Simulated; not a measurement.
# Where La sits on Pt(100)

La atoms on one face of a Pt(100) slab of four planes, one for every nine atoms of the outermost plane. The atoms were relaxed with PBE. Deeper planes are drawn paler.

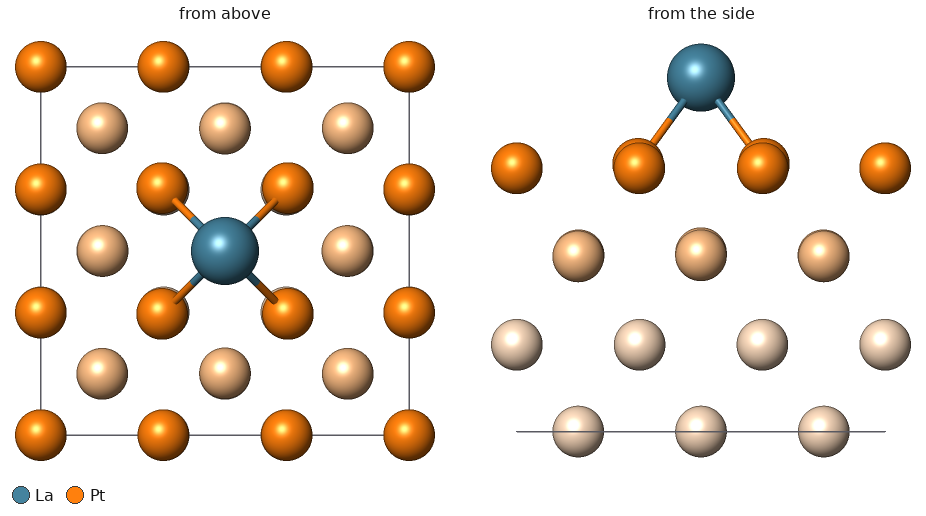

Each La sits in a hollow between four atoms, 2.00 Å above the outermost plane of Pt, with La–Pt distances of 2.80 Å. Whether another site would be lower in energy isn't told by this run.

Cost of the run (relaxation of atoms, PBE, LaPt36, 37 atoms, k-mesh 4×4×1, cutoff 420 eV): 29 min of wall time on 4 threads of Arm Neoverse V1, shared host.
